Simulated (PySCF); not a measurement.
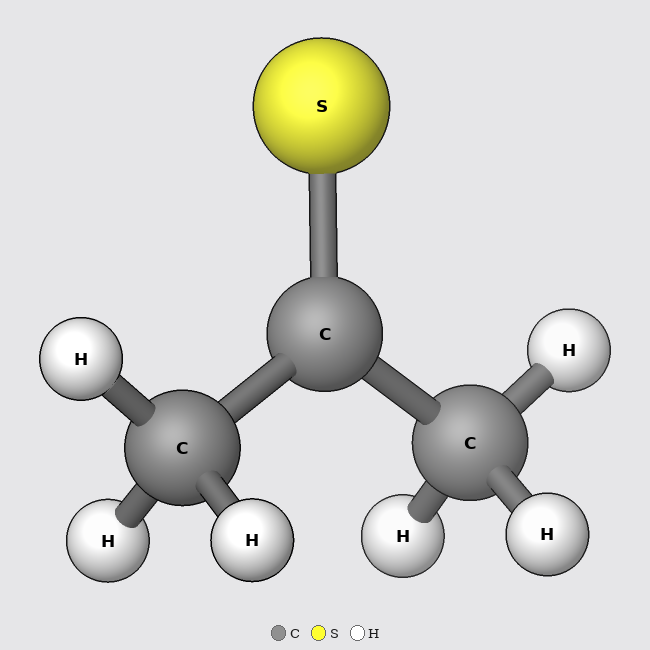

A ball-and-stick model of a molecule. Every bond is drawn as one stick, whatever its order.

What does the picture show?

The molecule is C3H6S. Its SMILES string is `CC(C)=S`. It has no ring. This geometry has C2v symmetry. Coordination: 2 C tetrahedral; 1 C trigonal planar.

The parts below concern this one geometry. Atoms keep their numbers from picture to picture. The computed structure is the end point of a PBE0-D3(BJ)/def2-SVP optimisation. No frequency run is at hand to confirm it as a minimum.

## NMR shielding

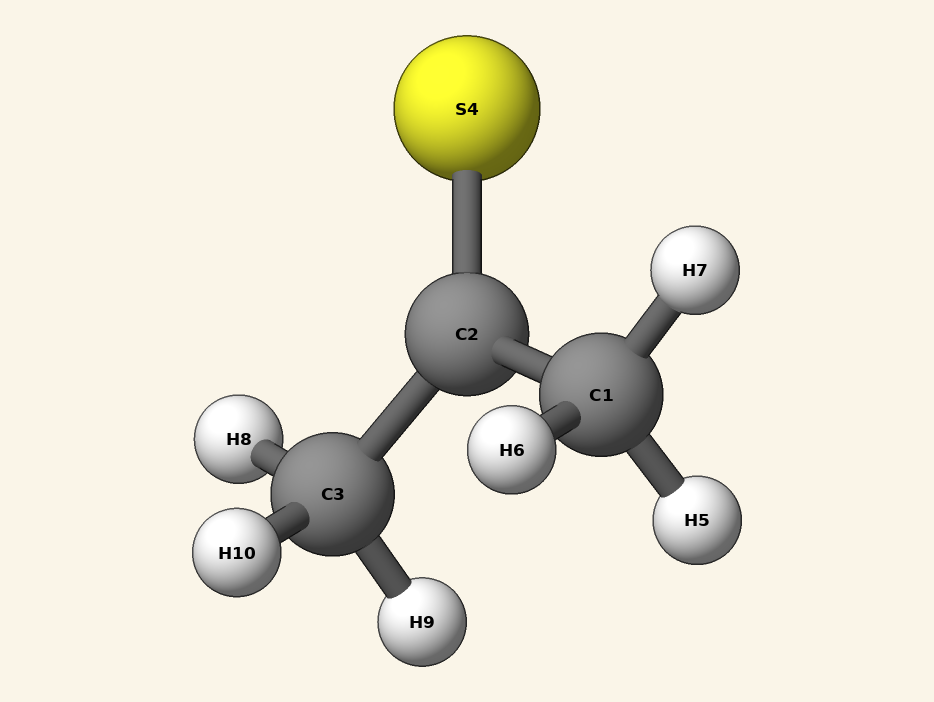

The questions are on isotropic NMR shieldings of the H atoms. No frequency run is at hand to confirm it as a minimum. Level of theory: GIAO PBE0/pcSseg-1 NMR shielding, non-relativistic, IEF-PCM acetonitrile (PySCF 2.14.0).

Give the isotropic NMR shieldings of the H atoms atom by atom.

```tsv
atom	σ (ppm)
H5	28.07
H6	28.08
H7	28.38
H8	28.38
H9	28.07
H10	28.07
```

## Charges

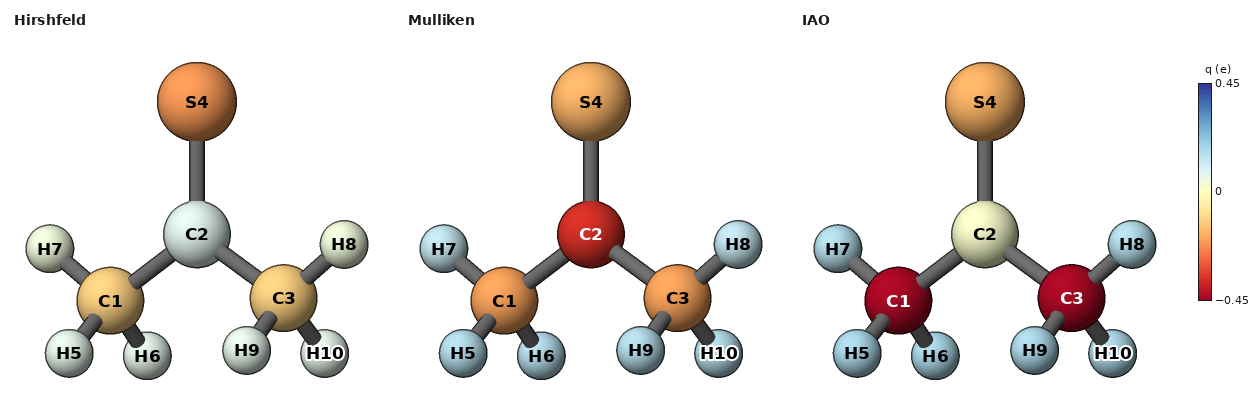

Atomic charges of one calculation by 3 schemes, on one colour scale. No frequency run is at hand to confirm it as a minimum. Computed with PBE0/pcSseg-1 in acetonitrile (IEF-PCM) (PySCF 2.14.0).

On which atom do the schemes disagree most?

Answer. On C2 (from −0.36 to 0.08 e).

List the charges (e), one line for each set of equivalent atoms.

```csv
atom,Hirshfeld,Mulliken,IAO
"C1, C3",−0.11,−0.19,−0.43
C2,0.08,−0.36,0.02
S4,−0.21,−0.16,−0.17
"H5, H6, H9…",0.07,0.16,0.17
"H7, H8",0.04,0.13,0.16
```

## Polarisability

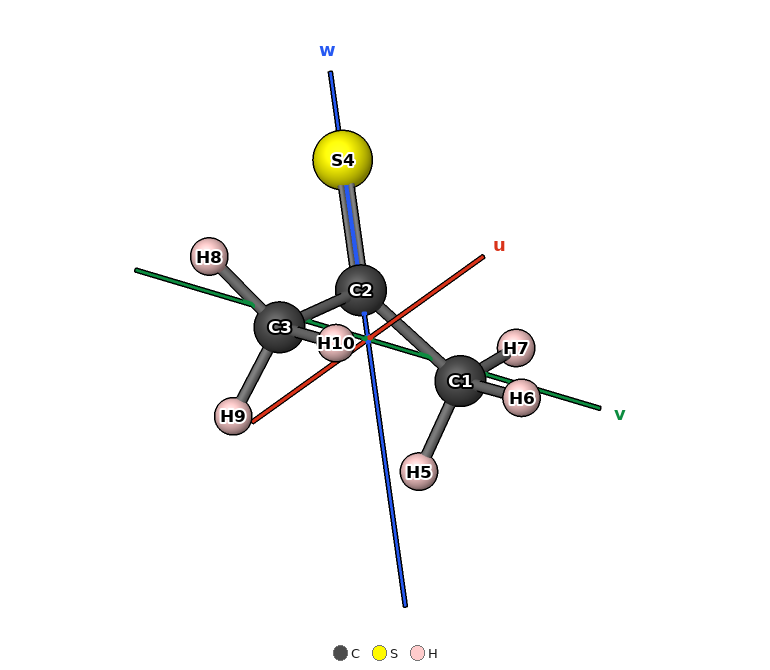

The lines u, v and w are the principal axes of the static dipole polarisability. No frequency run is at hand to confirm it as a minimum. Level of theory: CAM-B3LYP/def2-SVPD in acetonitrile (IEF-PCM) (PySCF 2.14.0).

Along which axis is the molecule most polarisable, and along which least?

Answer. Most along w (nearly parallel to the C2–S4 bond), least along u.

Give the three principal values.

Answer. u 63.8, v 80.3, w 110.0 bohr³; mean 84.7, anisotropy 40.5 bohr³.

Mulliken values depend strongly on the basis set and can even reverse the polarity of a bond.

Wall time of the runs with 10 atoms in the input: PBE0-D3(BJ)/def2-SVP geometry optimisation, 10 s; PBE0/pcSseg-1 NMR shielding, 11 s; TDDFT CAM-B3LYP/def2-SVPD, 15 s. They ran on one thread (processor not recorded). Each time covers all that its run computed.
